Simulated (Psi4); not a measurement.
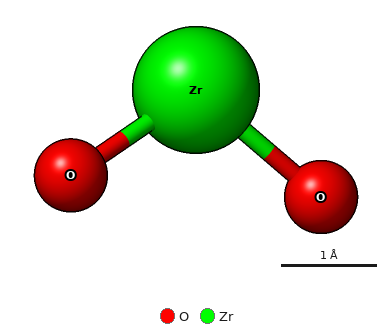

Figure 1. The input geometry (ball-and-stick view, seen at a tilt). Sticks mark near contacts. Bond lengths as drawn: O–Zr 1.76 Å.

## ZrO₂: polarizability calculation

- system: ZrO₂, SMILES [O]=[Zr]=[O]
- method: B3LYP/def2-SVP, RKS, core potentials def2 (Psi4 1.11)

The geometry comes from this level: PBE0-D4/def2-TZVP.

**Input file (input.in)**
```
memory 1600 MB

molecule m {
  0 1
  O      0.654500     1.252500     0.388400
  Zr     0.348500    -0.481700     0.351800
  O     -1.003000    -0.770800    -0.740100
  symmetry c1
}

set globals {
  basis def2-SVP
  puream true
  scf_type pk
  dft_radial_points 99
  dft_spherical_points 590
}

E, wfn = properties("b3lyp", properties=['dipole_polarizabilities'], return_wfn=True)
```

Launched with:
```bash
psi4 -i input.in -o input.out -n 1
```

**What the program printed**
```
Psi4 1.11 release

   => Loading Basis Set <=

    Name: DEF2-SVP
    Role: ORBITAL
    Keyword: BASIS

    !!!  WARNING: ECP capability is in beta. Please check occupations closely.  !!!

         ---------------------------------------------------------
                                   SCF
                              RKS Reference
                        1 Threads,   1525 MiB Core
         ---------------------------------------------------------

  ==> Geometry <==

    Molecular point group: c1
    Full point group: Cs

    Geometry (in Angstrom), charge = 0, multiplicity = 1:

       Center              X                  Y                   Z               Mass
    ------------   -----------------  -----------------  -----------------  -----------------
         O            0.452409087832     1.551807527452     0.000000000000    15.994914619570
         ZR           0.194059341371    -0.190512939197    -0.000000000000    89.904697700000
         O           -1.543183676930    -0.480966662475     0.000000000000    15.994914619570

  Running in c1 symmetry.

  Rotational constants: A =      0.66539  B =      0.25976  C =      0.18683 [cm^-1]
  Rotational constants: A =  19948.01286  B =   7787.53871  C =   5600.96748 [MHz]
  Nuclear repulsion =   69.572827701783453

  Charge       = 0
  Multiplicity = 1
  Electrons    = 28
  Nalpha       = 14
  Nbeta        = 14

  ==> Algorithm <==

  SCF Algorithm Type is PK.
  DIIS enabled.
  MOM disabled.
  Fractional occupation disabled.
  Guess Type is SAD.
  Energy threshold   = 1.00e-06
  Density threshold  = 1.00e-06
  Integral threshold = 1.00e-12

  ==> Primary Basis <==

  Basis Set: DEF2-SVP
    Blend: DEF2-SVP
    Number of shells: 23
    Number of basis functions: 59
    Number of Cartesian functions: 66
    Spherical Harmonics?: true
    Max angular momentum: 3

  Core potential: DEF2-SVP
    Number of shells: 4
    Number of ECP primitives: 14
    Number of ECP core electrons: 28
    Max angular momentum: 3

  ==> DFT Potential <==

   => LibXC <=

    Version 7.1.2

   => Composite Functional: B3LYP <=

    B3LYP Hyb-GGA Exchange-Correlation Functional

    Deriv               =              1
    GGA                 =           TRUE
    Meta                =          FALSE

    Exchange Hybrid     =           TRUE
    MP2 Hybrid          =          FALSE

   => Exchange Functionals <=

    0.0800   Slater exchange
    0.7200         Becke 88

   => Exact (HF) Exchange <=

    0.2000               HF

   => Correlation Functionals <=

    0.1900   Vosko, Wilk & Nusair (VWN5_RPA)
    0.8100   Lee, Yang & Parr

   => LibXC Density Thresholds  <==

    XC_HYB_GGA_XC_B3LYP:  1.00E-15

   => Molecular Quadrature <=

    Radial Scheme          =       TREUTLER
    Pruning Scheme         =           NONE
    Nuclear Scheme         =       TREUTLER

    Blocking Scheme        =         OCTREE
    BS radius alpha        =              1
    Pruning alpha          =              1
    Radial Points          =             99
    Spherical Points       =            590
    Total Points           =         169611
    Total Blocks           =           1354
    Max Points             =            256
    Max Functions          =             58
    Weights Tolerance      =       1.00E-15

  ==> Integral Setup <==

  Using in-core PK algorithm.
   Calculation information:
      Number of atoms:                   3
      Number of AO shells:              23
      Number of primitives:             43
      Number of atomic orbitals:        66
      Number of basis functions:        59

      Integral cutoff                 1.00e-12
      Number of threads:                 1

  Performing in-core PK
  Using 3134670 doubles for integral storage.
  We computed 36866 shell quartets total.
  Whereas there are 38226 unique shell quartets.

  ==> DiskJK: Disk-Based J/K Matrices <==

    J tasked:                  Yes
    K tasked:                  Yes
    wK tasked:                  No
    Memory [MiB]:              895
    Schwarz Cutoff:          1E-12

  Cached 100.0% of DFT collocation blocks in 0.243 [GiB].

  Minimum eigenvalue in the overlap matrix is 1.7717855097E-02.
  Reciprocal condition number of the overlap matrix is 4.7703747645E-03.
    Using symmetric orthogonalization.

  ==> Pre-Iterations <==

  SCF Guess: Superposition of Atomic Densities via on-the-fly atomic UHF (no occupation information).

   -------------------------
    Irrep   Nso     Nmo
   -------------------------
     A         59      59
   -------------------------
    Total      59      59
   -------------------------

  ==> Iterations <==

                        Total Energy        Delta E     RMS |[F,P]|

   @RKS iter SAD:  -196.22871631185470   -1.96229e+02   0.00000e+00
   @RKS iter   1:  -196.44888777939244   -2.20171e-01   2.54830e-02 ADIIS/DIIS
   @RKS iter   2:  -181.69566900200286    1.47532e+01   7.54086e-02 ADIIS/DIIS
   @RKS iter   3:  -196.93396191746061   -1.52383e+01   1.94842e-02 ADIIS/DIIS
   @RKS iter   4:  -197.36127809573588   -4.27316e-01   6.88295e-03 ADIIS/DIIS
   @RKS iter   5:  -197.36844913232963   -7.17104e-03   6.59267e-03 ADIIS/DIIS
   @RKS iter   6:  -197.42962504580080   -6.11759e-02   1.10200e-03 ADIIS/DIIS
   @RKS iter   7:  -197.43125275344829   -1.62771e-03   5.88246e-05 DIIS
   @RKS iter   8:  -197.43125668368731   -3.93024e-06   3.81024e-05 DIIS
   @RKS iter   9:  -197.43125908486479   -2.40118e-06   3.34649e-06 DIIS
   @RKS iter  10:  -197.43125911397414   -2.91093e-08   1.89941e-06 DIIS
   @RKS iter  11:  -197.43125912049771   -6.52358e-09   2.13578e-07 DIIS
  Energy and wave function converged.

  ==> Post-Iterations <==

   Electrons on quadrature grid:
      Ntotal   =   27.9999940383 ; deviation = -5.962e-06

    Orbital Energies [Eh]
    ---------------------

    Doubly Occupied:

       1A    -19.069798     2A    -19.069769     3A     -2.099946
       4A     -1.264356     5A     -1.254193     6A     -1.240325
       7A     -0.801754     8A     -0.786735     9A     -0.317050
      10A     -0.304727    11A     -0.298813    12A     -0.281788
      13A     -0.265646    14A     -0.234845

    Virtual:

      15A     -0.116873    16A     -0.062882    17A     -0.054929
      18A      0.002278    19A      0.026184    20A      0.029722
      21A      0.055560    22A      0.068185    23A      0.093563
      24A      0.142684    25A      0.211499    26A      0.212306
      27A      0.220112    28A      0.243257    29A      0.271611
      30A      0.273087    31A      0.399224    32A      0.481979
      33A      0.873662    34A      0.886069    35A      0.899137
      36A      0.911862    37A      0.931406    38A      0.947234
      39A      0.973464    40A      1.084544    41A      1.131841
      42A      1.138533    43A      1.170386    44A      1.215293
      45A      1.233166    46A      1.389634    47A      1.422916
      48A      1.546736    49A      2.683191    50A      2.695653
      51A      2.698159    52A      2.723360    53A      2.839698
      54A      2.866819    55A      2.893363    56A      2.959193
      57A      2.986999    58A      3.164342    59A     32.904739

    Final Occupation by Irrep:
              A
    DOCC [    14 ]
    NA   [    14 ]
    NB   [    14 ]

  @RKS Final Energy:  -197.43125912049771

   => Energetics <=

    Nuclear Repulsion Energy =             69.5728277017834529
    One-Electron Energy =                -425.9702671166689925
    Two-Electron Energy =                 177.7738378584191707
    DFT Exchange-Correlation Energy =     -18.8076575640313592
    Empirical Dispersion Energy =           0.0000000000000000
    VV10 Nonlocal Energy =                  0.0000000000000000
    Total Energy =                       -197.4312591204977139

Computation Completed

Properties will be evaluated at   0.000000,   0.000000,   0.000000 [a0]

Properties computed using the B3LYP density matrix

 Multipole Moments:

 ------------------------------------------------------------------------------------
     Multipole            Electronic (a.u.)      Nuclear  (a.u.)        Total (a.u.)
 ------------------------------------------------------------------------------------

 L = 1.  Multiply by 2.5417464519 to convert [e a0] to [Debye]
 Dipole X            :         14.2317765          -12.0894938            2.1422826
 Dipole Y            :        -13.9717154           11.8685603           -2.1031551
 Dipole Z            :          0.0000003            0.0000000            0.0000003
 Magnitude           :                                                    3.0021053

 ------------------------------------------------------------------------------------

         ---------------------------------------------------------
                       CPSCF Linear Response Solver
         ---------------------------------------------------------

   ==> Requested Responses <==

    Dipole polarizabilities

   ==> Coupled-Perturbed RKS Solver <==

    Maxiter             =         100
    Convergence         =   1.000E-06
    Number of equations =           3
   -----------------------------------------------------
     Iter   Residual RMS      Max RMS  Remain  Time [s]
   -----------------------------------------------------
    Guess      3.856e+00    4.466e+00       3         1
        1      1.264e+00    1.600e+00       3         2
        2      2.982e-01    4.017e-01       3         3
        3      1.609e-01    2.329e-01       3         4
        4      4.379e-02    6.379e-02       3         6
        5      9.693e-03    1.433e-02       3         7
        6      2.977e-03    4.340e-03       3         8
        7      1.083e-03    1.613e-03       3         9
        8      1.735e-04    2.511e-04       3        10
        9      3.664e-05    5.321e-05       3        12
       10      6.806e-06    1.006e-05       2        13
       11      1.423e-06    1.965e-06       2        14
       12      5.023e-07    5.837e-07       0        15
   -----------------------------------------------------

    Solver has converged.

   ==> Response Properties <==

    => Dipole polarizabilities <=

              X          Y          Z
    ----- ---------- ---------- ----------
      X     39.16836    7.77070   -0.00000
      Y      7.77070   39.45537    0.00000
      Z     -0.00000    0.00000   20.54259

	total time  =         22 seconds =       0.37 minutes

    Psi4 run time: 0:00:21.83
```

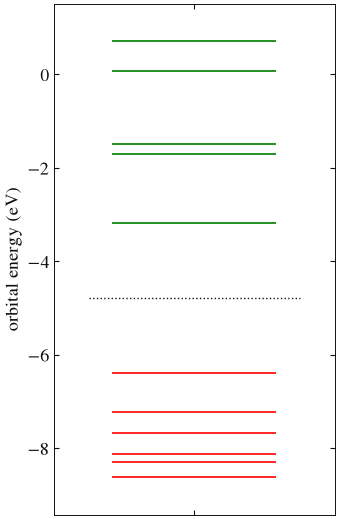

Figure 2. Orbital energies near the frontier; the dotted line parts filled from empty levels, and levels within 0.02 eV of each other stand side by side. Highest filled −6.39 eV, lowest empty −3.18 eV, 3.21 eV apart.

**Key numbers**

```json
{"quantity": "outcome", "value": "converged"}
{"quantity": "total energy", "value": "−197.431259 hartree"}
{"quantity": "basis functions", "value": "59"}
{"quantity": "HOMO", "value": "−6.39 eV"}
{"quantity": "LUMO", "value": "−3.18 eV"}
{"quantity": "dipole moment", "value": "7.63 D"}
{"quantity": "hardware", "value": "1 thread of Intel Xeon @ 2.50GHz (Skylake/Cascade Lake), 16 GiB of memory available, shared host"}
{"quantity": "wall time", "value": "24 s"}
{"quantity": "peak memory", "value": "0.49 GiB"}
```
